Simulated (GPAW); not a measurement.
## carbon nanotube (5, 5); one C replaced by O: current against bias, fitted and tested on a withheld row

System: carbon nanotube (5, 5); one C replaced by O, 239 C and 1 O in the cell. Cell as run: a = 14.780, b = 14.780, c = 29.514 Å, angles 90.0, 90.0, 90.0°, 240 atoms. From the study “Ballistic transport through a carbon nanotube (5, 5); one C replaced by O, cheap and dear”.

Method: GPAW LCAO, PAW setups; Landauer transmission from Green's functions with principal layers (ASE), zero bias; GPAW LCAO, PAW setups; Landauer transmission from Green's functions with principal layers (ASE), zero bias (GPAW 26.7.0). Settings shared by all rows: szp(dzp) basis, PBE, grid spacing 0.18 Å, smearing width 0.1 eV, energies (-2, 2, 0.05) eV, broadening 0.0001 eV, 1×1×3 SCF mesh, 15 k-points along the leads, period 7.37854 Å, temperature 77 K, repeats 2. The geometry was built from estimated bond lengths and not relaxed, so the numbers describe this model structure. The currents use the zero-bias T(E) throughout, which holds only while the bias is small against the distance to the nearest feature.

Current through one cell, from the zero-bias transmission. not self-consistent under bias; the bias window is split evenly.

The table, with one value held back:

```
bias (V)  current (μA)
     0.1           8.9
     0.2          17.9
     0.5          46.4
       1             ?
     1.5         169.6
       2         233.1
```

**Question.** Fit the rows given and predict the current at bias = 1 V.

**Law.** With a transmission fixed at zero bias and a window split evenly, the current is odd in the bias: the first term is the conductance and the next ones follow the change of the transmission across the window. In symbols, I = c1 V + c3 V³ + c5 V⁵, with current in μA.

**Fit.** Least squares on 5 rows gives c1 = 89.007, c3 = 15.589 and c5 = -2.1759.

```csv
bias (V),computed,fit,computed − fit
0.1,8.9,8.92,-0.02
0.2,17.9,17.93,-0.03
0.5,46.4,46.38,0.02
1.5,169.6,169.60,0.00
2,233.1,233.10,0.00
```

In this fit the linear term is a conductance of 1.15 G₀ (G₀ = 77.48 μS).

**Prediction.** At bias = 1 V the law predicts 102.42 μA. The computed value is 103.1 μA, 0.68 above the prediction (0.7 % of it). The row lies between fitted rows, so this is an interpolation. The miss is 44 times the rms residual of the fit, 0.02.

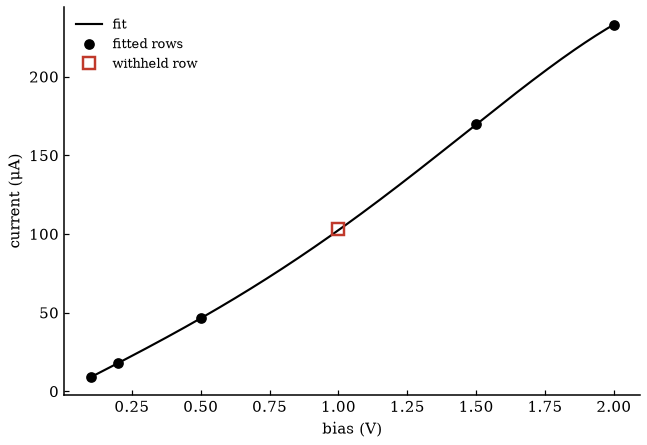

The rows, the fitted law and the withheld row.

Run time: 66 min on 1 thread of Arm Neoverse V2, shared host (GPAW, transmission, PBE, LCAO, C239O, 240 atoms, k-mesh 1×1×3, basis szp(dzp), transverse mesh 1×1).

[Logs are printed without paths, hosts, clocks, repeated set-up lines and the standing remarks that a program may print on its own settings, such as how far it seeks lower states.]

[Hosts, paths, dates, database ids (printed as entryN), source tags and the programs' standing remarks are cut or masked in the printed files.]
